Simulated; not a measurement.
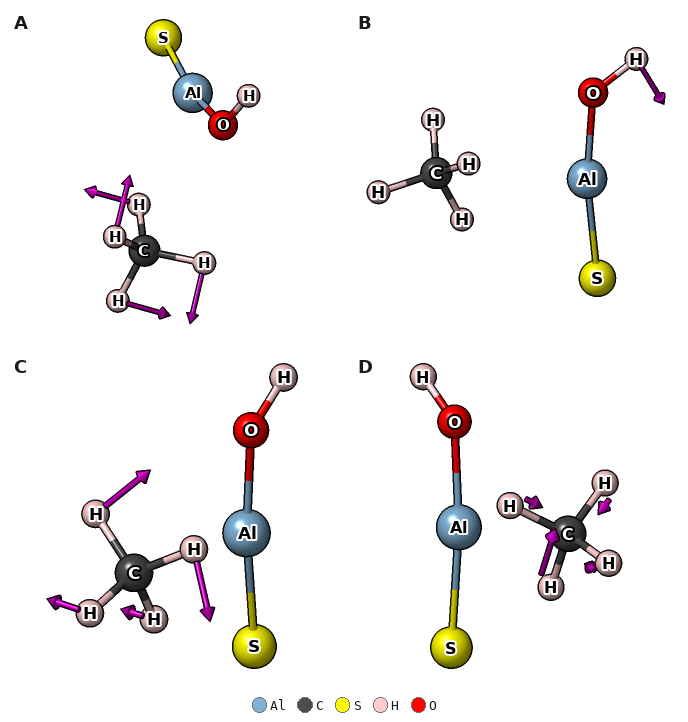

4 normal modes of one molecule or complex, as arrows. Harmonic vibrations computed with RKS PBE0-D4/def2-TZVP at a stationary point of the same level. It is a saddle point of order 1.

Match the panels to the wavenumbers 58 cm⁻¹, 586 cm⁻¹, 1544 cm⁻¹, 2982 cm⁻¹.

Answer. A: 1544 cm⁻¹, H–C–H bending
B: 586 cm⁻¹, Al–O–H bending
C: 58 cm⁻¹
D: 2982 cm⁻¹, C–H stretching

Run time: the PBE0-D4/def2-TZVP vibrational analysis behind this (9 atoms in its input) took 85 s of wall time on 4 threads of Arm Neoverse V1. The host was shared, so the time is rough. The program was a development build.
